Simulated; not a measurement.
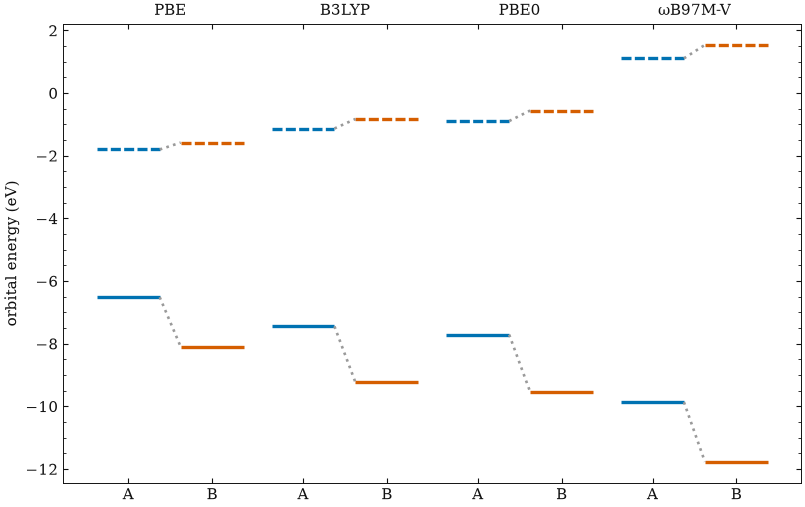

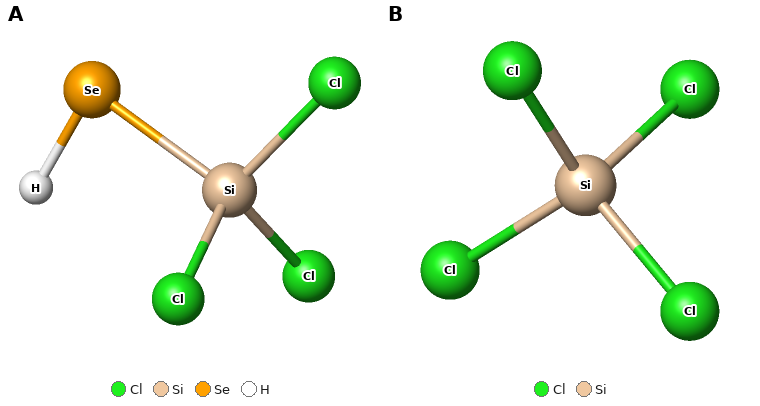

One change: A, SiHSeCl₃ (SMILES Cl[Si](Cl)(Cl)[SeH]), becomes B, SiCl₄ (SMILES Cl[Si](Cl)(Cl)Cl). SeH on Si is replaced by Cl. HOMO (solid) and LUMO (dashed) computed in def2-TZVPP at PBE0-D4/def2-TZVP geometries, both minima by their frequencies, gas phase. Empty levels above zero depend strongly on the basis.

**What does the change do to HOMO and LUMO?**

PBE: the HOMO falls by 1.58 eV, the LUMO rises by 0.22 eV, and the separation goes from 4.71 to 6.52 eV. B3LYP: the HOMO falls by 1.79 eV, the LUMO rises by 0.30 eV, and the separation goes from 6.32 to 8.41 eV. PBE0: the HOMO falls by 1.83 eV, the LUMO rises by 0.33 eV, and the separation goes from 6.82 to 8.98 eV. ωB97M-V: the HOMO falls by 1.91 eV, the LUMO rises by 0.43 eV, and the separation goes from 10.97 to 13.31 eV.

**Do the functionals agree on the effect?**

They agree on the direction for both levels; the HOMO shift lies between −1.91 and −1.58 eV and the LUMO shift between 0.22 and 0.43 eV, while the separations themselves differ by up to 6.8 eV between functionals.
